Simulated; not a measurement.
**C2H2F2 (SMILES C=C(F)F): density, localisation and related maps**

Input

```
crystal:
  periodic: [false, false, false]
  atoms:
    - {symbol: C, position_ang: [-2.813271, -1.667048, 0.740807]}
    - {symbol: C, position_ang: [-1.871729, -1.200058, 1.530716]}
    - {symbol: F, position_ang: [-1.416736, 0.031794, 1.519599]}
    - {symbol: F, position_ang: [-1.242894, -1.894341, 2.451118]}
    - {symbol: H, position_ang: [-3.119903, -2.697636, 0.826540]}
    - {symbol: H, position_ang: [-3.271689, -1.015915, 0.013234]}
basis:
  gaussian: {orbitals: def2-TZVPD}
hamiltonian: {xc: pbe0}
output: {forces: true, orbitals: {seedname: orbitals}}
```

Run with:

```sh
dft run input.yaml --threads 2 --pin off --max-ram 4350MiB --events-out events.jsonl --progress --plain --runs-dir runs
```

Geometry: PBE0-D4/def2-TZVP.

All numbers below come from isolated molecule in a Gaussian basis; Kohn-Sham density functional theory, functional PBE0.

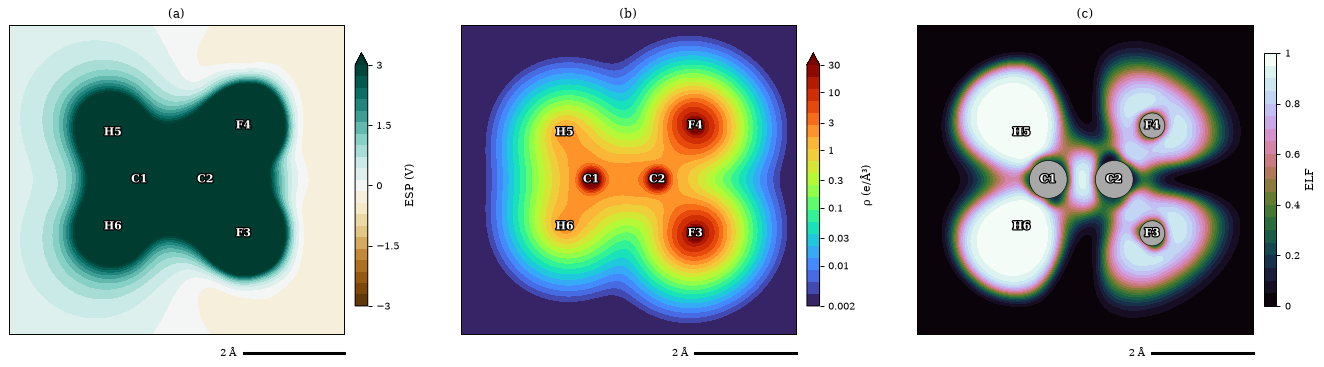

Figure 1. (a) molecular electrostatic potential; (b) electron density; (c) ELF on the molecular plane. Grey discs cover the atomic cores in the ELF map.

Question: Read the bonding off the picture.

Answer: The section cuts through C, F and H sites.
C–F (1.31 Å): the density is about 2.5 e/Å³ at the midpoint; the ELF peaks at about 0.85 between the atoms (a shared but strongly polarised pair).
C–C (1.31 Å): ρ at the midpoint is about 2.5 e/Å³; the ELF peaks at about 0.90 between the atoms (a multiple bond).
C–H (1.08 Å): ρ at the midpoint is about 2.1 e/Å³; the ELF climbs to about 1 towards the hydrogen, as it does in any bond to H: a covalent bond by its length.
The ELF also peaks beside F3 and F4, away from the bonds: lone-pair regions.
In this plane, outside the dense part of the molecule, the potential is most negative (−0.4 V) near F3 and F4.

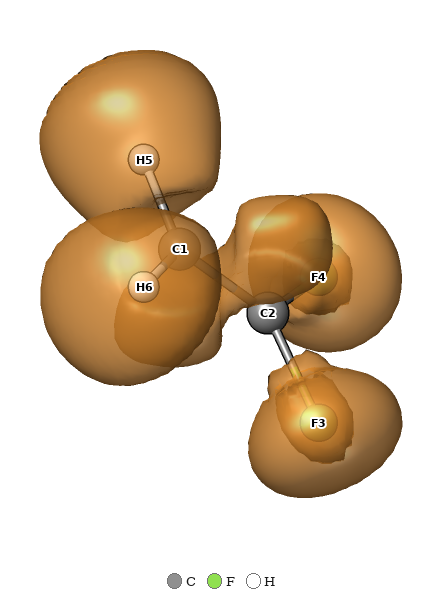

Figure 2. Isosurface of the ELF at 0.75 (orange), seen at an oblique angle. Only the valence region is drawn (cores and ρ < 0.01 e/Å³ removed).

Question: What do the ELF domains correspond to?

Answer: At this value the surface marks out one region between bonded C–C atoms (shared pairs), two regions around hydrogen nuclei and two regions on F in which the atom's valence shell and bonds are merged.

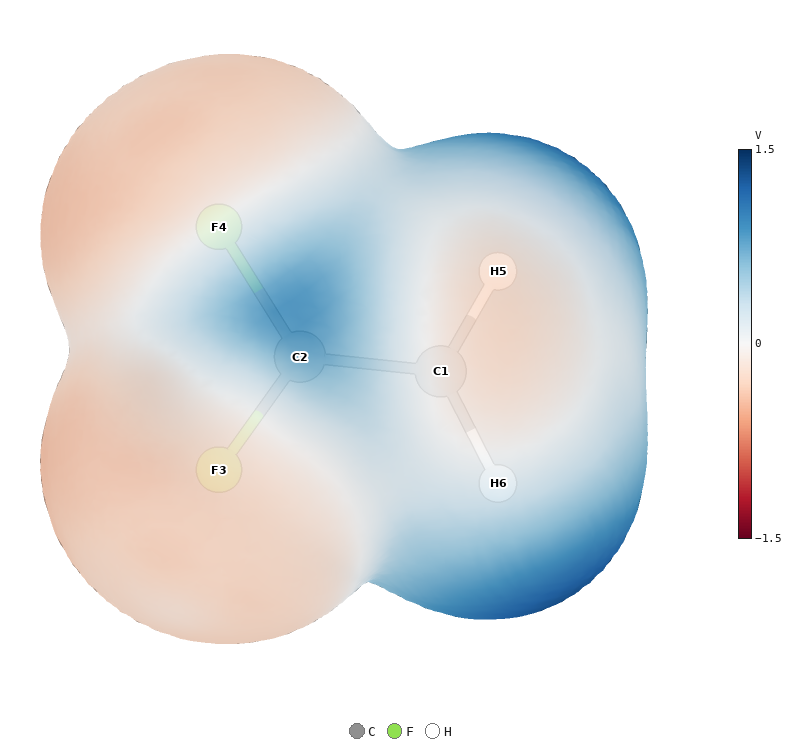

Figure 3. The molecular electrostatic potential painted on the density surface at 0.002 e/bohr³, seen at a tilt; the colour scale runs from red (negative) to blue (positive).

Question: Where is the surface potential most negative and most positive?

Answer: The most negative region (about −0.4 V) lies over F3 and F4, the most positive (about +1.3 V) over H5 and H6.

Time and hardware: the run behind this (6 atoms in its input) took 2.9 s (wall time) on 2 threads of Arm Neoverse V1. The host was shared, so the time is rough. The program was a development build.
